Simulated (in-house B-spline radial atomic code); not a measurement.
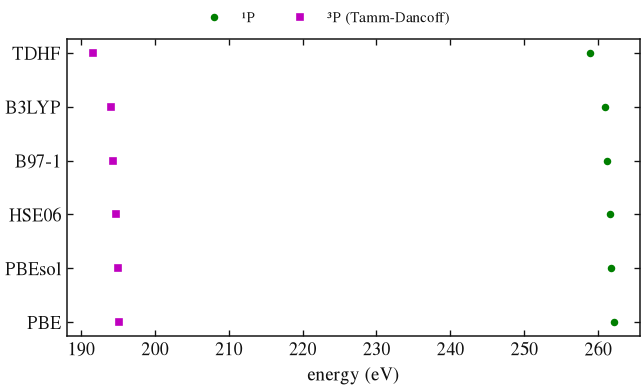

Tb⁴⁷⁺ (Z = 65), configuration [Ne] 3s2 3p6. All runs are linear response, non-relativistic, without spin-orbit coupling, computed with an in-house B-spline radial code. The plot shows the lowest ¹P (full response) and ³P (Tamm-Dancoff) excitations, 3p→3d, by B3LYP, B97-1, HSE06, PBE, PBEsol and TDHF.

Q: How do the methods compare?

A: The ¹P energy runs from 258.9 eV (TDHF) to 262.1 eV (PBE), the ³P energy from 191.6 eV (TDHF) to 195.2 eV (PBE). The gap between the two (full singlet less Tamm-Dancoff triplet) is smallest for PBEsol (66.8 eV) and largest for TDHF (67.3 eV). Relativity, absent here, matters at this nuclear charge. Spin-orbit splitting, absent here, is large and would split and mix these terms.

Timing: 6 timed runs behind this took 0.5 to 0.8 s of wall time each (median 0.6 s), on one thread of Arm Neoverse N1. The hosts were shared with other jobs, which can slow a run.
